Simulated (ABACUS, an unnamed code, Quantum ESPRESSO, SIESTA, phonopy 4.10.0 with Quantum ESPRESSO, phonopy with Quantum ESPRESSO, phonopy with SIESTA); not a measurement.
## MgBe (Pm-3m): zone-centre modes from displaced atoms

Aim: the zone-centre modes of MgBe (Pm-3m) from the forces on displaced atoms, in more than one program.

Program: Quantum ESPRESSO 7.5. Level of theory: DFT PBEsol, plane waves, GBRV ultrasoft pseudopotentials (first level). Results are calculated unless marked as measured.

The structure was built from a prototype and need not be the compound's stable phase.

## Step 1: The starting structure

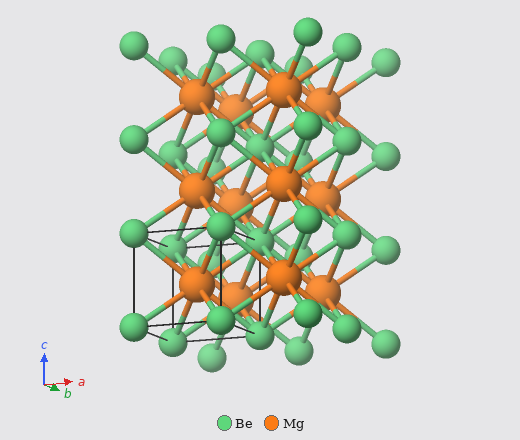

The starting structure, seen from a free direction (beryllium green, magnesium orange). 2×2×3 cells are drawn. Some periodic images of atoms are drawn too.

## Step 2: A probe with smearing

A cheap run with smearing and empty bands tells whether the crystal has a gap, which sets the smearing width and the k meshes later on.

This step: DFT PBEsol, scalar-relativistic, plane waves, PAW; PAW set soft_1 (unnamed code).

File input.yaml:

```yaml
crystal:
  lattice:
    - [3.08812662, 0.0, 0.0]
    - [0.0, 3.08812662, 0.0]
    - [0.0, 0.0, 3.08812662]
  atoms:
    - { symbol: Be, position: [0.0, 0.0, 0.0] }
    - { symbol: Mg, position: [0.5, 0.5, 0.5] }
kpoints:
  mp_grid: { grid: [6, 6, 6] }
hamiltonian:
  xc: pbesol
  pseudopotentials: { kind: paw, paw: { folder: soft_1 }, xc_functional: pbe }
scf:
  occupations: { method: gaussian, width: 0.1 }
output:
  forces: true
  stress: true
  eigenvalues: true
```

On the command line:

```
dft run input.yaml --threads 2 --pin off --max-ram 5120MiB --backend cpu --events-out ev --progress --plain --runs-dir out
```

Numbers of over 12 decimals in the logs are rounded to 6 here.

Output:

```text
Engine: dft, x86_64-unknown-linux-gnu
Pseudopotentials: kind: paw
Pseudopotential: Be, paw, valence charge 2, recommended cutoff 420 eV (normal), soft_1/Be.paw
Pseudopotential: Mg, paw, valence charge 10, recommended cutoff 420 eV (normal), soft_1/Mg.paw
Functional definition: PBEsol
  exchange = pbesol_x
  correlation = pbesol_c
Crystal: 2 atoms, lattice volume = 29.450 Å³
Basis set: ecut = 420 eV, 587 PW (Γ), exchange–correlation on 48×48×48 points (8 copies of the dense FFT grid, shifted against one another)
Bands: 10, of which v1, the nominal top of the filled ones, is band 6 counted from 1 (5 counted from 0)
Symmetry: 48 space group operations
Space group: Pm-3m (ITA 221), of the structure as read, at distance tolerance 3.1e-5 Å
k-points: 20 of 216
Non-local potential: Be, projectors of the file, l = 0: 2, l = 1: 2, l = 2: 1
Non-local potential: Mg, projectors of the file, l = 0: 3, l = 1: 2, l = 2: 1
[...]
E_smearing   = -0.004535  (= −TS)
  E_closure    = -0.000000  (closes the sum)
  Σ components = -2001.646172   (vs F -2001.646172, Δ=0.00e0)
--- Forces (eV/Å), atoms counted from 1 ---
  atom   1  Be    -0.00000000     0.00000000    -0.00000000
  atom   2  Mg     0.00000000    -0.00000000     0.00000000
  max |Σ_I F_I| component: 2.51e-29 eV/Å
--- Stress (GPa, compression-positive) ---
       -1.569250       0.000000       0.000000
        0.000000      -1.569250       0.000000
        0.000000       0.000000      -1.569250
  P = ⅓ Tr σ = -1.5692 GPa (-15.692 kbar)
--- Band table (eV; the first three rows and the last of 20) ---
  k-point 0: bands = ["-68.6140", "-35.5448", "-35.5448", "-35.5448", "-1.8881", "10.4542", "10.4542", "10.4542", "12.6504", "12.6504"]
  k-point 1: bands = ["-68.6136", "-35.5515", "-35.5443", "-35.5443", "-1.4883", "7.5561", "10.7607", "10.7607", "13.0786", "15.3419"]
  k-point 2: bands = ["-68.6128", "-35.5648", "-35.5431", "-35.5431", "-0.3009", "4.2928", "11.5580", "11.5580", "14.3464", "17.1383"]
  k-point 19: bands = ["-68.6091", "-35.5657", "-35.5657", "-35.5657", "6.7277", "6.7277", "6.7277", "9.5045", "9.5045", "9.5045"]
[key lines of the parts left out:]
SCF converged after 6 iterations
Free energy (F): -2001.646172 eV
Fermi energy:    6.636126 eV
```

Elapsed: 3.3 s, on 2 threads of Intel Xeon Platinum 8223CL at 3.00GHz (Skylake/Cascade Lake), shared host; peak memory 0.32 GiB.

Numbers from this step:

- pressure: -1.569 GPa
- volume per atom: 14.72 Å³
- gap on the k-mesh: 0 eV

No gap opens on this mesh, so smearing is kept; the start stands at -1.6 GPa.

## Step 3: Relaxing the cell, ABACUS PBEsol

A level has its own equilibrium cell, which is sought here; levels that aren't relaxed below take the first one's cell. Plane waves with PseudoDojo NC potentials: the basis doesn't move with the atoms and converges with the cutoff.

This step: DFT PBEsol, scalar-relativistic, plane waves, PseudoDojo norm-conserving pseudopotentials (ABACUS 3.10.1).

File relax.py:

```python
import os
import numpy as np
from ase.io import read, write
import re
import subprocess
from ase.calculators.calculator import Calculator, all_changes
from ase.data import atomic_masses, atomic_numbers
from ase.units import Bohr, GPa
from ase.constraints import FixSymmetry
from ase.optimize import BFGS
from ase.filters import FrechetCellFilter

INPUT = """INPUT_PARAMETERS
calculation scf
basis_type pw
dft_functional pbesol
ecutwfc 92.0
pseudo_dir ../pseudo
smearing_method fd
smearing_sigma 0.00735
scf_thr 1e-10
scf_nmax 200
mixing_type broyden
mixing_beta 0.5
symmetry 1
cal_force 1
cal_stress 1
"""
KPT = "K_POINTS\n0\nGamma\n14 14 14 0 0 0\n"


class Abacus(Calculator):
    implemented_properties = ['energy', 'free_energy', 'forces', 'stress']

    def calculate(self, atoms=None, properties=None, system_changes=all_changes):
        super().calculate(atoms, properties, system_changes)
        a, d = self.atoms, self.directory
        elements = list(dict.fromkeys(a.symbols))
        stru = 'ATOMIC_SPECIES\n' + ''.join(f'{e} {atomic_masses[atomic_numbers[e]]:.4f} {e}.upf\n' for e in elements)
        stru += f'\nLATTICE_CONSTANT\n{1 / Bohr:.10f}\n\nLATTICE_VECTORS\n' + ''.join('%.10f %.10f %.10f\n' % tuple(v) for v in a.cell)
        stru += '\nATOMIC_POSITIONS\nDirect\n'
        for e in elements:
            x = a.get_scaled_positions(wrap=False)[a.symbols == e]
            stru += f'\n{e}\n0.0\n{len(x)}\n' + ''.join('%.10f %.10f %.10f 1 1 1\n' % tuple(v) for v in x)
        os.makedirs(d, exist_ok=True)
        for name, text in (('INPUT', INPUT), ('KPT', KPT), ('STRU', stru)):
            open(f'{d}/{name}', 'w').write(text)
        subprocess.run('abacus > abacus.out', shell=True, cwd=d, check=True)
        log = open(f'{d}/OUT.ABACUS/running_scf.log').read()
        if 'convergence has not been achieved' in log:
            raise RuntimeError('SCF not converged')
        rows = lambda head, n, k: np.array([l.split()[-3:] for l in log.split(head)[-1].split('\n') if len(l.split()) == k and re.search(r'\d\.\d', l)][:n], float)
        self.results['energy'] = self.results['free_energy'] = float(re.findall(r'!FINAL_ETOT_IS\s+(\S+)', log)[-1])
        self.results['forces'] = rows('TOTAL-FORCE (eV/Angstrom)', len(a), 4)
        if 'TOTAL-STRESS' in log:
            self.results['stress'] = -rows('TOTAL-STRESS (KBAR)', 3, 3).flat[[0, 4, 8, 5, 2, 1]] * 0.1 * GPa


def calculator(label):
    return Abacus(directory=label)

atoms = read('POSCAR')
atoms.set_constraint(FixSymmetry(atoms, symprec=1e-3))
atoms.calc = calculator('relax')
opt = BFGS(FrechetCellFilter(atoms), trajectory='relax.traj')
if not opt.run(fmax=0.002, steps=80):
    raise RuntimeError('relaxation not converged')
print('cell', atoms.cell.cellpar().round(4), 'volume per atom', round(atoms.get_volume() / len(atoms), 4))
```

File POSCAR:

```
Be Mg
 1.0000000000000000
     3.0881266200000002    0.0000000000000000    0.0000000000000000
     0.0000000000000000    3.0881266200000002    0.0000000000000000
     0.0000000000000000    0.0000000000000000    3.0881266200000002
 Be  Mg 
   1   1
Direct
  0.0000000000000000  0.0000000000000000  0.0000000000000000
  0.5000000000000000  0.5000000000000000  0.5000000000000000
```

On the command line:

```
OMP_NUM_THREADS=2 python relax.py
```

Output:

```text
Info: Local MPI proc number: 1,OpenMP thread number: 2,Total thread number: 2,Local thread limit: 72
Info: Local MPI proc number: 1,OpenMP thread number: 2,Total thread number: 2,Local thread limit: 72
Info: Local MPI proc number: 1,OpenMP thread number: 2,Total thread number: 2,Local thread limit: 72
```

The run was cut off at its time limit.

The time allotted to this level ran out, so this level gives no phonons.

## Step 4: The level's own cell, Quantum ESPRESSO PBEsol

A level has its own equilibrium cell, which is sought here; levels that aren't relaxed below take the first one's cell. Plane waves with GBRV ultrasoft potentials: the basis doesn't move with the atoms and converges with the cutoff.

This step: DFT PBEsol, plane waves, GBRV ultrasoft pseudopotentials (Quantum ESPRESSO 7.5).

File relax.py:

```python
import os
import numpy as np
from ase.io import read, write
from ase.calculators.espresso import Espresso, EspressoProfile
from ase.constraints import FixSymmetry
from ase.optimize import BFGS
from ase.filters import FrechetCellFilter

def calculator(label):
    return Espresso(profile=EspressoProfile(command='mpirun -n 2 pw.x -nk 2', pseudo_dir=os.path.abspath('pseudo')), directory=label,
                    pseudopotentials={'Be': 'Be.upf', 'Mg': 'Mg.upf'}, kpts=(14, 14, 14),
                    input_data=dict(ecutwfc=61.0, ecutrho=366.0, occupations='smearing', smearing='fd', degauss=0.00735, conv_thr=1e-10,
                                    mixing_beta=0.7, electron_maxstep=200, tprnfor=True, tstress=True))

atoms = read('POSCAR')
atoms.set_constraint(FixSymmetry(atoms, symprec=1e-3))
atoms.calc = calculator('relax')
opt = BFGS(FrechetCellFilter(atoms), trajectory='relax.traj')
if not opt.run(fmax=0.002, steps=80):
    raise RuntimeError('relaxation not converged')
print('cell', atoms.cell.cellpar().round(4), 'volume per atom', round(atoms.get_volume() / len(atoms), 4))
```

POSCAR is that of step 3.

On the command line:

```
python relax.py
```

Output:

```text
[clock times left out]
Step          Energy          fmax
BFGS:    0    -2083.854071        0.093233
BFGS:    1    -2083.854417        0.082253
BFGS:    2    -2083.855602        0.001050
cell [ 3.0707  3.0707  3.0707 90.     90.     90.    ] volume per atom 14.4773
```

Relaxation path:

| step | energy less that of the first step (eV) | volume (Å³) |
| --- | --- | --- |
| 1 | 0.0000 | 29.45 |
| 2 | -0.0003 | 29.39 |
| 3 | -0.0015 | 28.95 |

| conventional cell, symmetrised | before | after | change |
| --- | --- | --- | --- |
| a (Å) | 3.088 | 3.071 | -0.6 % |
| b (Å) | 3.088 | 3.071 | -0.6 % |
| c (Å) | 3.088 | 3.071 | -0.6 % |
| volume (Å³/atom) | 14.72 | 14.48 | -1.7 % |

Final coordinates:

```
CELL_PARAMETERS angstrom
3.07071 0.00000 0.00000
0.00000 3.07071 0.00000
0.00000 0.00000 3.07071
ATOMIC_POSITIONS crystal
Be 0.00000 0.00000 0.00000
Mg 0.50000 0.50000 0.50000
```

Worked out from the results:

* volume per atom: 14.48 Å³

The cutoff is raised for this step, since the stress converges more slowly than the forces and a low one would shrink the cell.

## Step 5: Forces on displaced atoms, Quantum ESPRESSO PBEsol (own cell)

At the zone centre all cells move alike, so single atoms of the unit cell are moved, by 0.02 Å along the few directions that symmetry leaves unlike.

File forces.py:

```python
import os
import numpy as np
from ase.io import read, write
from ase.calculators.espresso import Espresso, EspressoProfile
from glob import glob

def calculator(label):
    return Espresso(profile=EspressoProfile(command='mpirun -n 2 pw.x -nk 2', pseudo_dir=os.path.abspath('pseudo')), directory=label,
                    pseudopotentials={'Be': 'Be.upf', 'Mg': 'Mg.upf'}, kpts=(14, 14, 14),
                    input_data=dict(ecutwfc=45.0, ecutrho=270.0, occupations='smearing', smearing='fd', degauss=0.00735, conv_thr=1e-10,
                                    mixing_beta=0.7, electron_maxstep=200, tprnfor=True, tstress=False))

forces = []
for name in sorted(glob('POSCAR-*')):
    atoms = read(name, format='vasp')
    atoms.calc = calculator(name.replace('POSCAR', 'disp'))
    forces.append(atoms.get_forces())
    print(name, 'energy', round(atoms.get_potential_energy(), 6), 'eV  largest force', round(float(abs(forces[-1]).max()), 5), 'eV/A', flush=True)
np.save('forces.npy', np.array(forces))
```

File POSCAR:

```
Be Mg
 1.0000000000000000
     3.0707140999999996    0.0000000000000000    0.0000000000000000
     0.0000000000000000    3.0707140999999996    0.0000000000000000
     0.0000000000000000    0.0000000000000000    3.0707140999999996
 Be  Mg 
   1   1
Direct
  0.0000000000000000  0.0000000000000000  0.0000000000000000
  0.4999999999999999  0.4999999999999999  0.4999999999999999
```

File displace.py:

```python
import phonopy
from phonopy.interface.calculator import read_crystal_structure, write_supercells_with_displacements

cell, info = read_crystal_structure('POSCAR', interface_mode='vasp')
ph = phonopy.Phonopy(cell, supercell_matrix=[1, 1, 1], primitive_matrix='P')
ph.generate_displacements(distance=0.02)
write_supercells_with_displacements('vasp', ph.supercell, ph.supercells_with_displacements)
ph.save('phonopy_disp.yaml')
print(len(ph.supercells_with_displacements), 'displaced supercells of', len(ph.supercell), 'atoms')
```

On the command line:

```
python displace.py
python forces.py
```

Output:

```text
POSCAR-001 energy -2083.851541 eV  largest force 0.07739 eV/A
POSCAR-002 energy -2083.851538 eV  largest force 0.07753 eV/A
```

The largest force component is 0.078 eV/Å. The forces are taken at 45 Ry, well under the cutoff of the relaxation, so they carry a larger basis error.

## Step 6: From forces to phonons, Quantum ESPRESSO PBEsol (own cell)

Forces over shifts give the constants, symmetry fills in the rest, and the drift of the forces is removed so that the acoustic modes vanish at Γ.

File phonons.py:

```python
import numpy as np
import phonopy

ph = phonopy.load('phonopy_disp.yaml', produce_fc=False, is_nac=False)
f = np.load('forces.npy')
ph.forces = f - f.mean(axis=1, keepdims=True)
ph.produce_force_constants()
ph.symmetrize_force_constants()
ph.run_qpoints([[0, 0, 0]])
print('THz', np.round(ph.qpoints.frequencies[0], 3))
ph.set_irreps([0, 0, 0], degeneracy_tolerance=0.05)
ph.show_irreps()
```

On the command line:

```
python phonons.py
```

Output:

```text
THz [ 0.     0.     0.    11.999 11.999 11.999]

-------------------------------
  Irreducible representations
-------------------------------
q-point: [0. 0. 0.]
Point group: m-3m
Point group at q-point: m-3m

Original rotation matrices:

     1         2         3         4         5         6
 --------  --------  --------  --------  --------  --------
  1  0  0  -1  0  0   0 -1  0   0  1  0  -1  0  0   1  0  0
  0  1  0   0 -1  0   1  0  0  -1  0  0   0 -1  0   0  1  0
  0  0  1   0  0 -1   0  0  1   0  0 -1   0  0  1   0  0 -1

     7         8         9        10        11        12
 --------  --------  --------  --------  --------  --------
  0  1  0   0 -1  0   1  0  0  -1  0  0   0 -1  0   0  1  0
 -1  0  0   1  0  0   0 -1  0   0  1  0  -1  0  0   1  0  0
  0  0  1   0  0 -1   0  0 -1   0  0  1   0  0 -1   0  0  1

    13        14        15        16        17        18
 --------  --------  --------  --------  --------  --------
 -1  0  0   1  0  0   0  1  0   0 -1  0   0  0  1   0  0 -1
  0  1  0   0 -1  0   1  0  0  -1  0  0   1  0  0  -1  0  0
  0  0 -1   0  0  1   0  0 -1   0  0  1   0  1  0   0 -1  0

    19        20        21        22        23        24
 --------  --------  --------  --------  --------  --------
  0  0  1   0  0 -1   0  0  1   0  0 -1   0  0  1   0  0 -1
  0 -1  0   0  1  0  -1  0  0   1  0  0   0  1  0   0 -1  0
  1  0  0  -1  0  0   0 -1  0   0  1  0  -1  0  0   1  0  0

    25        26        27        28        29        30
 --------  --------  --------  --------  --------  --------
  0  0 -1   0  0  1   0  0 -1   0  0  1   0  0 -1   0  0  1
  1  0  0  -1  0  0   0 -1  0   0  1  0  -1  0  0   1  0  0
  0 -1  0   0  1  0  -1  0  0   1  0  0   0  1  0   0 -1  0

    31        32        33        34        35        36
 --------  --------  --------  --------  --------  --------
  0  0 -1   0  0  1   0  1  0   0 -1  0   1  0  0  -1  0  0
[...]
37        38        39        40        41        42
 --------  --------  --------  --------  --------  --------
[...]
43        44        45        46        47        48
 --------  --------  --------  --------  --------  --------
[...]
Transformation matrix:

 1.000  0.000  0.000
 0.000  1.000  0.000
 0.000  0.000  1.000

Rotation matrices after transformation matrix:

     E         i        C4        S4       C4^2       sgh
 --------  --------  --------  --------  --------  --------
[...]
C4        S4       C4^2       sgh       C2        sgd
 --------  --------  --------  --------  --------  --------
[...]
C4^2       sgh       C2        sgd       C3        S6
 --------  --------  --------  --------  --------  --------
[...]
C2        sgd       C3        S6        C4        S4
 --------  --------  --------  --------  --------  --------
[...]
C3        S6        C2        sgd       C3        S6
 --------  --------  --------  --------  --------  --------
[...]
C4        S4        C3        S6        C4        S4
 --------  --------  --------  --------  --------  --------
[...]
0  1  0   0 -1  0   0  0  1   0  0 -1   0  0  1   0  0 -1
  1  0  0  -1  0  0   1  0  0  -1  0  0   0 -1  0   0  1  0

    C3        S6        C2        sgd       C3        S6
 --------  --------  --------  --------  --------  --------
  0 -1  0   0  1  0  -1  0  0   1  0  0   0 -1  0   0  1  0
  0  0  1   0  0 -1   0  0  1   0  0 -1   0  0 -1   0  0  1
 -1  0  0   1  0  0   0  1  0   0 -1  0   1  0  0  -1  0  0

    C2        sgd       C3        S6        C4        S4
 --------  --------  --------  --------  --------  --------
 -1  0  0   1  0  0   0  1  0   0 -1  0   1  0  0  -1  0  0
  0  0 -1   0  0  1   0  0 -1   0  0  1   0  0 -1   0  0  1
  0 -1  0   0  1  0  -1  0  0   1  0  0   0  1  0   0 -1  0

Character table:

  1 (   0.000): T1u
    ( 3,   0.0) ( 3, 180.0) ( 1,   0.0) ( 1, 180.0) ( 1, 180.0) ( 1,   0.0)
    ( 1,   0.0) ( 1, 180.0) ( 1, 180.0) ( 1,   0.0) ( 1, 180.0) ( 1,   0.0)
    ( 1, 180.0) ( 1,   0.0) ( 1, 180.0) ( 1,   0.0) ( 0,   0.0) ( 0,   0.0)
    ( 1, 180.0) ( 1,   0.0) ( 0,   0.0) ( 0,   0.0) ( 1,   0.0) ( 1, 180.0)
    ( 0,   0.0) ( 0,   0.0) ( 1, 180.0) ( 1,   0.0) ( 0,   0.0) ( 0,   0.0)
    ( 1,   0.0) ( 1, 180.0) ( 0,   0.0) ( 0,   0.0) ( 1,   0.0) ( 1, 180.0)
    ( 0,   0.0) ( 0,   0.0) ( 1, 180.0) ( 1,   0.0) ( 0,   0.0) ( 0,   0.0)
    ( 1, 180.0) ( 1,   0.0) ( 0,   0.0) ( 0,   0.0) ( 1,   0.0) ( 1, 180.0)

  4 (  11.999): T1u
    ( 3,   0.0) ( 3, 180.0) ( 1,   0.0) ( 1, 180.0) ( 1, 180.0) ( 1,   0.0)
    ( 1,   0.0) ( 1, 180.0) ( 1, 180.0) ( 1,   0.0) ( 1, 180.0) ( 1,   0.0)
    ( 1, 180.0) ( 1,   0.0) ( 1, 180.0) ( 1,   0.0) ( 0,   0.0) ( 0,   0.0)
    ( 1, 180.0) ( 1,   0.0) ( 0,   0.0) ( 0,   0.0) ( 1,   0.0) ( 1, 180.0)
    ( 0,   0.0) ( 0,   0.0) ( 1, 180.0) ( 1,   0.0) ( 0,   0.0) ( 0,   0.0)
    ( 1,   0.0) ( 1, 180.0) ( 0,   0.0) ( 0,   0.0) ( 1,   0.0) ( 1, 180.0)
    ( 0,   0.0) ( 0,   0.0) ( 1, 180.0) ( 1,   0.0) ( 0,   0.0) ( 0,   0.0)
    ( 1, 180.0) ( 1,   0.0) ( 0,   0.0) ( 0,   0.0) ( 1,   0.0) ( 1, 180.0)
```

Worked out from the results:

```
highest optical zone-centre mode (no LO-TO term) : 400.2 cm⁻¹
lowest optical zone-centre mode                  : 400.2 cm⁻¹
```

No LO-TO term; unit eigenvectors of the mass-weighted matrix. The modes at Γ (shares of kinetic energy by element, %):

| mode | frequency (cm⁻¹) | symmetry | Be % | Mg % |
| --- | --- | --- | --- | --- |
| 1 | 0.0 | T1u | 27 | 73 |
| 2 | 0.0 | T1u | 27 | 73 |
| 3 | 0.0 | T1u | 27 | 73 |
| 4 | 400.2 | T1u | 73 | 27 |
| 5 | 400.2 | T1u | 73 | 27 |
| 6 | 400.2 | T1u | 73 | 27 |

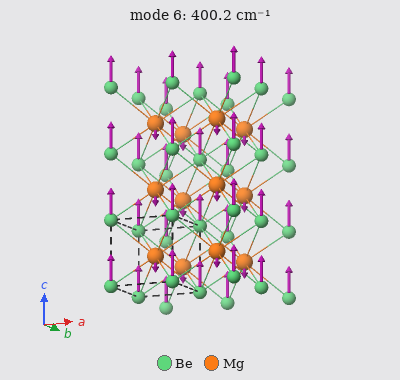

Displacement patterns of mode 6 at Γ; arrows are exaggerated. 2×2×3 cells are drawn. Some periodic images of atoms are drawn too.

The lowest optical mode at Γ lies at 400 cm⁻¹.

(Continued in part 2 of 2.)

[Host names and launcher messages were left out of these logs when they were recorded.]

[Logs are printed without paths, hosts, clocks, repeated set-up lines and the standing remarks that a program may print on its own settings, such as how far it seeks lower states.]

[Hosts, paths, dates, database ids (printed as entryN), source tags and the programs' standing remarks are cut or masked in the printed files.]
